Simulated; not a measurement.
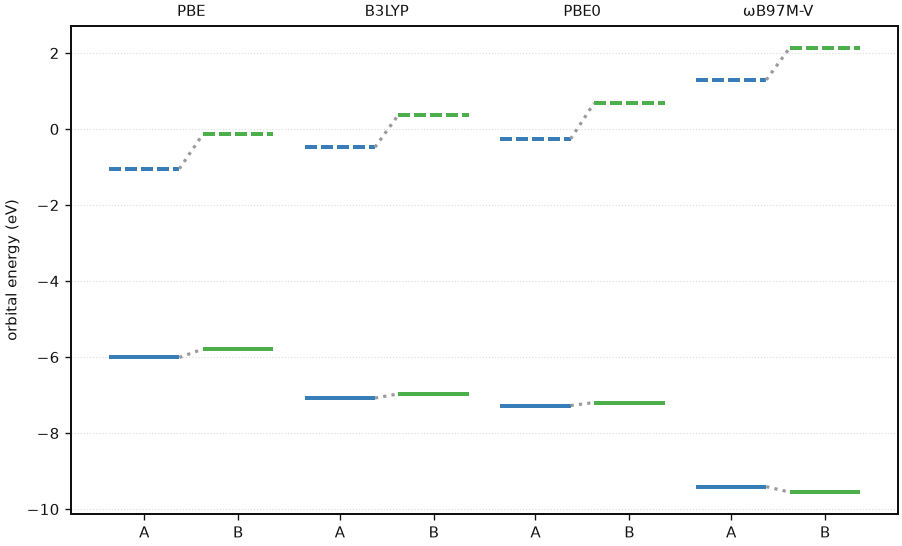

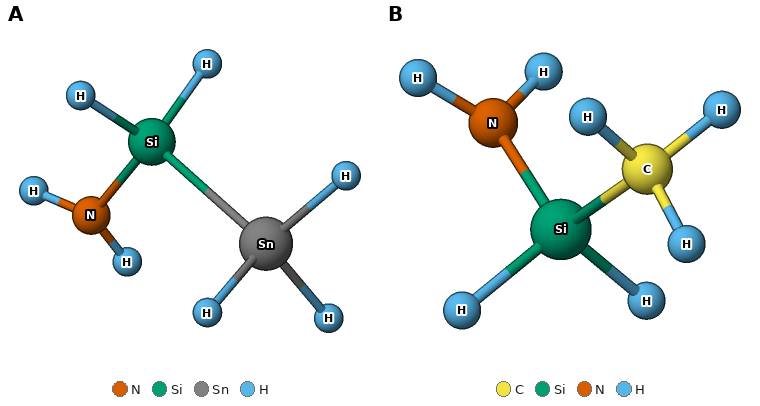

One change: A, SnSiNH₇ (SMILES N[SiH2][SnH3]), becomes B, CH₇NSi (SMILES C[SiH2]N). SnH₃ on Si is replaced by CH₃. HOMO (solid) and LUMO (dashed) computed in def2-TZVPP at PBE0-D4/def2-TZVP geometries, both minima by their frequencies, gas phase. Empty levels above zero depend strongly on the basis.

Q: What does the change do to HOMO and LUMO?

A: PBE: the HOMO rises by 0.22 eV, the LUMO rises by 0.91 eV, and the separation goes from 4.96 to 5.65 eV. B3LYP: the HOMO rises by 0.11 eV, the LUMO rises by 0.86 eV, and the separation goes from 6.60 to 7.34 eV. PBE0: the HOMO rises by 0.08 eV, the LUMO rises by 0.94 eV, and the separation goes from 7.01 to 7.88 eV. ωB97M-V: the HOMO falls by 0.14 eV, the LUMO rises by 0.84 eV, and the separation goes from 10.70 to 11.69 eV.

Q: Do the functionals agree on the effect?

A: Not on every direction; the HOMO shift lies between −0.14 and 0.22 eV and the LUMO shift between 0.84 and 0.94 eV, while the separations themselves differ by up to 6.0 eV between functionals.

Known limits of this run: core potentials past krypton; spin-orbit coupling is left out, and with Sn it can shift these values.
